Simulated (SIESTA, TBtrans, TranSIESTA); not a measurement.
# Green-function transport: two Na(100) faces with their outer planes 2.6 Å apart, first of a series

How does the conductance change along a series of junctions, the first being two Na(100) faces with their outer planes 2.6 Å apart? The current runs along the third cell vector; the first and last atoms are layers of the leads.

Main program and level: SIESTA 5.4.2, TranSIESTA 5.4.2 and TBtrans 5.4.2; LDA, numerical atomic orbitals (SZP), PseudoDojo norm-conserving files converted to PSML; Green functions with half-infinite leads, in the first sound run; inputs show where later runs differ.

**1. The structure**

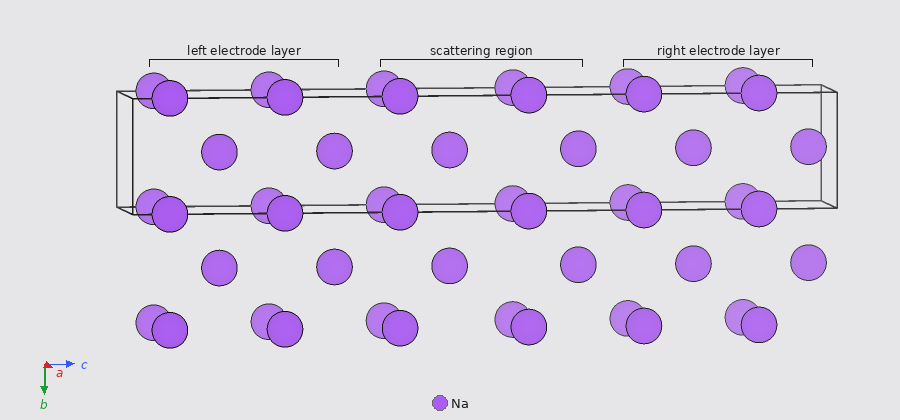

The cell as given, from the side, with the c axis across the page (sodium purple). 1×2×1 cells are drawn. Some periodic images of atoms are drawn too.

The cell holds 12 atoms: 12 Na. Cell: a = 4.200 Å, b = 4.200 Å, c = 25.700 Å, α = 90.0°, β = 90.0°, γ = 90.0°. Regions: left electrode layer, 4 atoms (4 Na); scattering region, 4 atoms (4 Na); right electrode layer, 4 atoms (4 Na). The structure's axis is c.

Coordinates:

```
Na
1.0
     4.20000    0.00000    0.00000
     0.00000    4.20000    0.00000
     0.00000    0.00000   25.70000
Na
12
Cartesian
  0.0000 0.0000 1.0500
  2.1000 2.1000 3.1500
  0.0000 0.0000 5.2500
  2.1000 2.1000 7.3500
  0.0000 0.0000 9.4500
  2.1000 2.1000 11.5500
  0.0000 0.0000 14.1500
  2.1000 2.1000 16.2500
  0.0000 0.0000 18.3500
  2.1000 2.1000 20.4500
  0.0000 0.0000 22.5500
  2.1000 2.1000 24.6500
```

**2. Bulk run of the lead**

First the electrode alone: a periodic run of one principal layer, saved for the self-energies. Its Fermi level is the reference for all that follows.

Contents of ELEC.fdf:

```
SystemLabel ELEC
NumberOfAtoms 4
NumberOfSpecies 1
%block ChemicalSpeciesLabel
  1 11 Na
%endblock ChemicalSpeciesLabel
LatticeConstant 1.0 Ang
%block LatticeVectors
  4.200000 0.000000 0.000000
  0.000000 4.200000 0.000000
  0.000000 0.000000 8.400000
%endblock LatticeVectors
AtomicCoordinatesFormat Ang
%block AtomicCoordinatesAndAtomicSpecies
  0.000000 0.000000 1.050000 1
  2.100000 2.100000 3.150000 1
  0.000000 0.000000 5.250000 1
  2.100000 2.100000 7.350000 1
%endblock AtomicCoordinatesAndAtomicSpecies
XC.Functional LDA
XC.Authors PW92
PAO.BasisSize SZP
PAO.EnergyShift 0.01 Ry
PAO.SplitNorm 0.15
Mesh.Cutoff 300 Ry
ElectronicTemperature 300 K
Spin non-polarized
MaxSCFIterations 200
SCF.MustConverge true
SCF.DM.Tolerance 0.0001
SCF.H.Tolerance 0.001 eV
SCF.Mixer.Method Pulay
SCF.Mixer.Weight 0.05
SCF.Mixer.History 10
WriteMullikenPop 1
%block kgrid.MonkhorstPack
  6 0 0 0.0
  0 6 0 0.0
  0 0 12 0.0
%endblock kgrid.MonkhorstPack
Diag.ParallelOverK true
TS.HS.Save true
TS.DE.Save true
```

The run is started by

```
> OMP_NUM_THREADS=1 mpirun -n 4 siesta ELEC.fdf > s0.lead.out
```

The program printed:

```text
[set-up: chosen lines alone; mixer, timer, moment and ruler lines and repeats of a warning are left out throughout]
                           *  WELCOME TO SIESTA  *
reinit: Reading from file ELEC.fdf
reinit: System Label: ELEC
Semicore shell(s) with  8 electrons included in the valence for Na
%block PAO.Basis                 # Define Basis set
# WARNING: This information might be incomplete!
Na                    4                    # Species label, number of l-shells
 n=2   0   1                         # n, l, Nzeta
   2.620
   1.000
 n=3   0   1                         # n, l, Nzeta
   8.738
   1.000
 n=2   1   1                         # n, l, Nzeta
   3.009
   1.000
 n=3   1   1                         # n, l, Nzeta
   8.738
   1.000
%endblock PAO.Basis
siesta: System type = bulk
initatomlists: Number of atoms, orbitals, and projectors:      4    32    32
redata: Spin configuration                          = none
redata: Mesh Cutoff                                 =   300.0000 Ry
redata: Max. number of SCF Iter                     =      200
Total number of electrons:    36.000000
siesta: k-grid: Number of k-points = 240
Attempting to read DM from file... Failed...
InitMesh: MESH = 48 x 48 x 90 = 207360
InitMesh: Mesh cutoff (required, used) =   300.000   317.270 Ry
[...]
iscf     Eharris(eV)        E_KS(eV)     FreeEng(eV)     dDmax    Ef(eV) dHmax(eV)
   scf:    1    -4962.771812    -4961.979195    -4961.983102  0.700552 -3.248043  2.263766
   scf:    2    -4961.998225    -4961.988733    -4961.992638  0.003564 -3.254262  2.129391
   scf:    3    -4962.118950    -4962.058943    -4962.062816  0.053741 -3.351017  0.021440
   scf:    4    -4962.057277    -4962.058173    -4962.062043  0.006193 -3.364274  0.231184
   scf:    5    -4962.059613    -4962.058948    -4962.062822  0.005618 -3.355155  0.000589
mix: Pulay -- inversion failed, > SVD [rank/size] 2 / 4
   scf:    6    -4962.058948    -4962.058948    -4962.062822  0.000014 -3.355132  0.000007
SCF Convergence by DM+H criterion
max |DM_out - DM_in|         :     0.0000142618
max |H_out - H_in|      (eV) :     0.0000072194
SCF cycle converged after 6 iterations
[...]
siesta: E_KS(eV) =            -4962.0589
[...]
Max    0.001823    constrained
[...]
siesta: Final energy (eV):
siesta:  Band Struct. =   -1142.761211
siesta:       Kinetic =    3017.556104
siesta:       Hartree =    2203.448412
siesta:         Edftu =       0.000000
siesta:       Eso     =       0.000000
siesta:    Ext. field =       0.000000
siesta:         Exch. =    -659.289006
siesta:         Corr. =     -64.284619
siesta:     Bulk bias =       0.000000
siesta:   Exch.-corr. =    -723.573625
siesta:  Ion-electron =   -7616.161941
siesta:       Ion-ion =   -1843.327899
siesta:       Ekinion =       0.000000
siesta: D3 dispersion =       0.000000
siesta:         Total =   -4962.058948
siesta:         Fermi =      -3.355132
[...]
WARNING: BASIS_ENTHALPY and BASIS_HARRIS_ENTHALPY files are deprecated. They will be removed in future releases.
[...]
Mulliken Atomic Populations:
Atom #   charge [q] valence [e]  Species
     1    -0.000000    9.000000  Na
     2    -0.000000    9.000000  Na
     3     0.000000    9.000000  Na
     4     0.000000    9.000000  Na
--------------------
 Total     0.000000
[...]
Job completed
Job completed
```

It took 4.1 s on 4 MPI ranks of Arm Neoverse N1, shared host; peak memory 0.7 GiB.

Numbers from this step:

| Item | Value |
| --- | --- |
| free energy | -4962.0628 eV |
| Fermi energy | -3.355 eV |
| orbitals | 32 |
| largest coupling past the next principal layer | 0 eV |

SIESTA lists orbital radii in bohr. The longest on the lead's atoms, 8.74 bohr, is 4.62 Å, so two such orbitals overlap up to 9.25 Å; the nearest atoms of layers two apart are 10.91 Å apart. The projectors of the pseudopotentials let the Hamiltonian reach a little farther than the overlap.

The open system couples each principal layer to its neighbours alone. The stored Hamiltonian has no element past the next layer.

**3. The junction at zero bias, case gap 2.6 Å**

This step: LDA, numerical atomic orbitals (SZP), PseudoDojo norm-conserving files converted to PSML; open system by non-equilibrium Green functions (TranSIESTA 5.4.2).

The scattering region is made self-consistent with the leads attached; the density comes from a contour in the complex plane, and the charge is free to flow in or out.

Contents of DEV.fdf:

```
SystemLabel DEV
NumberOfAtoms 12
NumberOfSpecies 1
%block ChemicalSpeciesLabel
  1 11 Na
%endblock ChemicalSpeciesLabel
LatticeConstant 1.0 Ang
%block LatticeVectors
  4.200000 0.000000 0.000000
  0.000000 4.200000 0.000000
  0.000000 0.000000 25.700000
%endblock LatticeVectors
AtomicCoordinatesFormat Ang
%block AtomicCoordinatesAndAtomicSpecies
  0.000000 0.000000 1.050000 1
  2.100000 2.100000 3.150000 1
  0.000000 0.000000 5.250000 1
  2.100000 2.100000 7.350000 1
  0.000000 0.000000 9.450000 1
  2.100000 2.100000 11.550000 1
  0.000000 0.000000 14.150000 1
  2.100000 2.100000 16.250000 1
  0.000000 0.000000 18.350000 1
  2.100000 2.100000 20.450000 1
  0.000000 0.000000 22.550000 1
  2.100000 2.100000 24.650000 1
%endblock AtomicCoordinatesAndAtomicSpecies
XC.Functional LDA
XC.Authors PW92
PAO.BasisSize SZP
PAO.EnergyShift 0.01 Ry
PAO.SplitNorm 0.15
Mesh.Cutoff 300 Ry
ElectronicTemperature 300 K
Spin non-polarized
MaxSCFIterations 200
SCF.MustConverge true
SCF.DM.Tolerance 0.002
SCF.H.Tolerance 0.03 eV
TS.SCF.DM.Tolerance 0.0001
TS.SCF.H.Tolerance 2.205e-04 Ry
SCF.Mixer.Method Pulay
SCF.Mixer.Weight 0.05
SCF.Mixer.History 10
WriteMullikenPop 1
%block kgrid.MonkhorstPack
  6 0 0 0.0
  0 6 0 0.0
  0 0 2 0.0
%endblock kgrid.MonkhorstPack
%block TS.Elecs
  Left
  Right
%endblock TS.Elecs
%block TS.Elec.Left
  HS ELEC.TSHS
  DM-init bulk
  chemical-potential Left
  semi-inf-direction -A3
  electrode-position 1
  bulk true
  Eta 0.0001 eV
  Out-of-core true
  tbt.Out-of-core false
%endblock TS.Elec.Left
%block TS.Elec.Right
  HS ELEC.TSHS
  DM-init bulk
  chemical-potential Right
  semi-inf-direction +A3
  electrode-position end -1
  bulk true
  Eta 0.0001 eV
  Out-of-core true
  tbt.Out-of-core false
%endblock TS.Elec.Right
%block TS.ChemPots
  Left
  Right
%endblock TS.ChemPots
%block TS.ChemPot.Left
  mu V/2
  contour.eq
    begin
      C-Left
      T-Left
    end
%endblock TS.ChemPot.Left
%block TS.Contour.C-Left
  part circle
  from -80.0 eV + V/2 to -10 kT + V/2
  points 40
  method g-legendre
%endblock TS.Contour.C-Left
%block TS.Contour.T-Left
  part tail
  from prev to inf
  points 10
  method g-fermi
%endblock TS.Contour.T-Left
%block TS.ChemPot.Right
  mu -V/2
  contour.eq
    begin
      C-Right
      T-Right
    end
%endblock TS.ChemPot.Right
%block TS.Contour.C-Right
  part circle
  from -80.0 eV - V/2 to -10 kT - V/2
  points 40
  method g-legendre
%endblock TS.Contour.C-Right
%block TS.Contour.T-Right
  part tail
  from prev to inf
  points 10
  method g-fermi
%endblock TS.Contour.T-Right
TS.Elecs.Neglect.Principal true
TS.Contours.Eq.Pole 2.5 eV
%block TS.Contours.nEq
  neq
%endblock TS.Contours.nEq
%block TS.Contour.nEq.neq
  part line
  from -|V|/2 - 5 kT to |V|/2 + 5 kT
  delta 0.02 eV
  method mid-rule
%endblock TS.Contour.nEq.neq
Diag.ParallelOverK true
SaveElectrostaticPotential true
DM.UseSaveDM true
SolutionMethod transiesta
TS.Voltage 0 eV
TS.SCF.dQ.Converge false
TS.Contours.nEq.Eta 0.005 eV
```

The run is started by

```
> OMP_NUM_THREADS=1 mpirun -n 4 siesta DEV.fdf > s0.scf0.out
```

The program printed:

```text
[set-up: chosen lines alone; mixer, timer, moment and ruler lines and repeats of a warning are left out throughout]
                           *  WELCOME TO SIESTA  *
reinit: Reading from file DEV.fdf
reinit: System Label: DEV
Semicore shell(s) with  8 electrons included in the valence for Na
# WARNING: This information might be incomplete!
siesta: System type = bulk
initatomlists: Number of atoms, orbitals, and projectors:     12    96    96
redata: Spin configuration                          = none
redata: Mesh Cutoff                                 =   300.0000 Ry
redata: Max. number of SCF Iter                     =      200
Total number of electrons:   108.000000
siesta: k-grid: Number of k-points = 46
Electrode: Left has very few k-points in the semi-infinite direction, at least 20 is recommended.
ts: Voltage                                         =    0.0000 Volts
ts: Electronic temperature                          =  300.000000 K
ts: Solution method                                 =    BTD
ts:           >> Electrodes <<
ts: >> Left
ts:   Semi-infinite direction for electrode         = negative wrt. E3
ts:   Chemical shift                                =    0.000000 eV
ts:   Electronic temperature                        =  300.000000 K
ts:   Bulk H, S in electrode region                 =    T
ts: >> Right
ts:   Semi-infinite direction for electrode         = positive wrt. E3
ts:   Chemical shift                                =    0.000000 eV
ts:   Electronic temperature                        =  300.000000 K
ts:   Bulk H, S in electrode region                 =    T
ts:            >> Residual contour <<
ts:    Number of poles                              =   16
ts:          >> Equilibrium contour <<
 Left principal cell is perfect!
 Right principal cell is perfect!
Attempting to read DM, EDM from TSDE file... Failed...
Attempting to read DM from file... Failed...
transiesta: Initialization run using siesta
InitMesh: MESH = 48 x 48 x 270 = 622080
InitMesh: Mesh cutoff (required, used) =   300.000   305.045 Ry
[...]
iscf     Eharris(eV)        E_KS(eV)     FreeEng(eV)     dDmax    Ef(eV) dHmax(eV)
   scf:    1   -14888.453381   -14885.716424   -14885.737607  0.702249 -3.233846  5.211846
   scf:    2   -14885.410542   -14885.735148   -14885.755981  0.014841 -3.303685  2.999527
   scf:    3   -14885.810128   -14885.842850   -14885.863911  0.008062 -3.256374  2.832105
   scf:    4   -14886.001353   -14885.927151   -14885.948256  0.014265 -3.264779  2.544192
   scf:    5   -14886.129878   -14886.038003   -14886.058979  0.037944 -3.378168  0.614830
   scf:    6   -14885.415329   -14885.850223   -14885.870866  0.010343 -3.434322  4.487366
   scf:    7   -14886.108303   -14886.026208   -14886.046963  0.007060 -3.399015  1.311026
   scf:    8   -14886.030924   -14886.028624   -14886.049389  0.000423 -3.398387  1.213496
   scf:    9   -14886.039429   -14886.042557   -14886.063427  0.003220 -3.386250  0.133363
   scf:   10   -14886.042689   -14886.042647   -14886.063520  0.000370 -3.387870  0.083338
   scf:   11   -14886.042757   -14886.042737   -14886.063603  0.000245 -3.387989  0.003083
SCF Convergence by DM+H criterion
max |DM_out - DM_in|         :     0.0002446021
max |H_out - H_in|      (eV) :     0.0030833171
SCF cycle converged after 11 iterations
[...]
*  WELCOME TO TRANSIESTA  *
[...]
transiesta: Initializing bulk DM in electrodes.
[...]
transiesta: Charge distribution, target =    108.00000
Total charge                  [Q]  :    108.02065
Device                        [D]  :     35.80512
Left                          [E1] :    35.81316
Left                 / device [C1] :     0.20119
Right                         [E2] :    35.81316
Right                / device [C2] :     0.20119
Other                         [O]  :      0.18684
Excess charge                [dQ]  :  2.06548E-02
ts-q:         D        E1        C1        E2        C2         dQ
ts-q:    35.854    35.813     0.211    35.813     0.211  0.893E-01
[...]
iscf     Eharris(eV)        E_KS(eV)     FreeEng(eV)     dDmax    Ef(eV) dHmax(eV)
ts-scf:    1   -17690.625852   -17690.423900   -17690.423900  0.005297 -3.387989  1.366030
ts-q:    35.644    35.813     0.050    35.813     0.048 -0.446E+00
ts-scf:    2   -17680.568010   -17686.571325   -17686.571325  0.028899 -3.387989  5.141066
ts-q:    35.806    35.813     0.199    35.813     0.199  0.168E-01
ts-scf:    3   -17693.090179   -17690.039815   -17690.039815  0.024430 -3.387989  0.247786
ts-q:    35.794    35.813     0.195    35.813     0.194 -0.357E-02
ts-scf:    4   -17689.781591   -17689.911968   -17689.911968  0.001403 -3.387989  0.062080
ts-q:    35.794    35.813     0.194    35.813     0.195 -0.369E-02
ts-scf:    5   -17689.905246   -17689.908629   -17689.908629  0.000169 -3.387989  0.050433
ts-q:    35.796    35.813     0.193    35.813     0.193 -0.435E-02
ts-scf:    6   -17689.681343   -17689.795054   -17689.795054  0.001668 -3.387989  0.072376
ts-q:    35.820    35.813     0.210    35.813     0.210  0.535E-01
ts-scf:    7   -17690.591496   -17690.204756   -17690.204756  0.004060 -3.387989  0.601830
ts-q:    35.798    35.813     0.194    35.813     0.194 -0.192E-03
ts-scf:    8   -17689.465204   -17689.839299   -17689.839299  0.003421 -3.387989  0.032283
ts-q:    35.804    35.813     0.203    35.813     0.203  0.234E-01
ts-scf:    9   -17690.202631   -17690.022313   -17690.022313  0.001609 -3.387989  0.214038
ts-q:    35.798    35.813     0.194    35.813     0.194 -0.898E-04
ts-scf:   10   -17689.667038   -17689.845934   -17689.845934  0.001806 -3.387989  0.011760
mix: Pulay -- inversion failed, > SVD [rank/size] 6 / 9
ts-q:    35.798    35.813     0.195    35.813     0.195  0.110E-02
ts-scf:   11   -17689.867641   -17689.856758   -17689.856758  0.000103 -3.387989  0.000448
ts-q:    35.798    35.813     0.195    35.813     0.195  0.110E-02
ts-scf:   12   -17689.856777   -17689.856767   -17689.856767  0.000001 -3.387989  0.000472
SCF Convergence by DM+H criterion
max |DM_out - DM_in|         :     0.0000012537
max |H_out - H_in|      (eV) :     0.0004717539
     Q(TS) - Q(dev)          :     0.0011049743
SCF cycle converged after 12 iterations
[...]
siesta: E_KS(eV) =           -14886.1989
[...]
Max    0.154599    constrained
[...]
Max    0.154599    constrained
[...]
transiesta: Charge distribution, target =    108.00000
Total charge                  [Q]  :    108.00110
Device                        [D]  :     35.79836
Left                          [E1] :    35.81316
Left                 / device [C1] :     0.19479
Right                         [E2] :    35.81316
Right                / device [C2] :     0.19479
Other                         [O]  :      0.18684
Excess charge                [dQ]  :  1.10497E-03
[...]
siesta: Final energy (eV):
siesta:  Band Struct. =   -3433.071224
siesta:       Kinetic =    9052.659962
siesta:       Hartree =    6677.509879
siesta:         Edftu =       0.000000
siesta:       Eso     =       0.000000
siesta:    Ext. field =       0.000000
siesta:         Exch. =   -1977.661214
siesta:         Corr. =    -192.816788
siesta:     Bulk bias =       0.000000
siesta:   Exch.-corr. =   -2170.478002
siesta:  Ion-electron =  -22987.909393
siesta:       Ion-ion =   -5457.981376
siesta:       Ekinion =       0.000000
siesta: D3 dispersion =       0.000000
siesta:         Total =  -14886.198930
ts:         E-dN  =       0.000000
ts:     Band Stru =   -1138.148196
ts:       Kinetic =    3017.305382
ts:      Ion-elec =  -19756.212650
ts:         Total =  -17689.856767
siesta:         Fermi =      -3.387989
siesta: Atomic forces (eV/Ang):
siesta:      1    0.000000    0.000000   -0.001722
siesta:      2   -0.000000   -0.000000   -0.009773
siesta:      3   -0.000000   -0.000000   -0.009682
siesta:      4   -0.000000    0.000000   -0.001757
siesta:      5    0.000000    0.000000    0.014374
siesta:      6   -0.000000   -0.000000    0.154599
siesta:      7   -0.000000   -0.000000   -0.154597
siesta:      8    0.000000    0.000000   -0.014379
siesta:      9   -0.000000    0.000000    0.001753
siesta:     10   -0.000000   -0.000000    0.009689
siesta:     11   -0.000000   -0.000000    0.009773
siesta:     12    0.000000    0.000000    0.001720
siesta: ----------------------------------------
siesta:    Tot    0.000000   -0.000000    0.000000
[...]
WARNING: BASIS_ENTHALPY and BASIS_HARRIS_ENTHALPY files are deprecated. They will be removed in future releases.
[...]
Mulliken Atomic Populations:
Atom #   charge [q] valence [e]  Species
     1    -0.000000    9.000000  Na
     2    -0.000007    9.000007  Na
     3     0.000749    8.999251  Na
     4    -0.004719    9.004719  Na
     5    -0.004652    9.004652  Na
     6     0.008076    8.991924  Na
     7     0.008074    8.991926  Na
     8    -0.004652    9.004652  Na
     9    -0.004718    9.004718  Na
    10     0.000750    8.999250  Na
    11    -0.000007    9.000007  Na
    12    -0.000000    9.000000  Na
--------------------
 Total    -0.001105
[...]
Job completed
Job completed
```

The job ended after 24 s (4 MPI ranks; peak memory 0.84 GiB).

Numbers from this step:

```yaml
orbitals: 96
excess_charge_of_the_open_region: 0.0011 e
```

The potential energy less E_F, planar mean oscillates, so the rows of the table below give means over windows of 2.09 Å about each position, cut where the curve ends. Its maxima inside the range that stand out by 2 % of the span (Å: eV): 2.1: 0.880, 4.2: 0.882, 6.3: 0.886, 8.4: 0.913, 10.5: 0.853, 12.8: 1.72, 15.2: 0.853, 17.3: 0.913, 19.4: 0.886, 21.5: 0.882, 23.6: 0.880. Its minima: 1.0: -2.93, 3.1: -2.92, 5.2: -2.92, 7.3: -2.90, 9.4: -2.88, 11.5: -2.87, 14.2: -2.87, 16.3: -2.88, 18.4: -2.90, 20.5: -2.92, 22.6: -2.92, 24.7: -2.93.

Electrostatic, planar mean. Potential energy less E_F, planar mean against z; means over each step:

```tsv
z (Å)	potential energy less E_F, planar mean (eV)
1.04	-0.594
3.13	-0.592
5.22	-0.588
7.31	-0.574
9.40	-0.568
11.49	-0.470
13.58	-0.124
15.67	-0.582
17.77	-0.559
19.85	-0.579
21.95	-0.584
24.03	-0.586
```

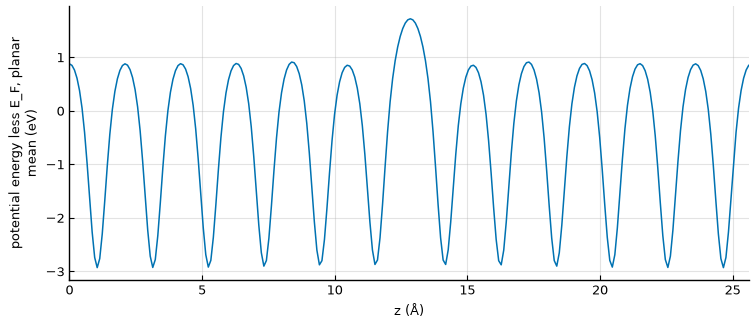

Potential energy less E_F, planar mean, plotted against z.

The open region is not held to a fixed charge; it ends 0.0011 electron over neutrality, which is small.

(Part 1 of 4 ends here.)

[Logs are printed without paths, hosts, clocks, repeated set-up lines and the standing remarks that a program may print on its own settings, such as how far it seeks lower states.]

[Hosts, paths, dates, database ids (printed as entryN), source tags and the programs' standing remarks are cut or masked in the printed files.]

[The hand estimate by Mott's formula is printed only where it lies within 25 % of the full integral.]
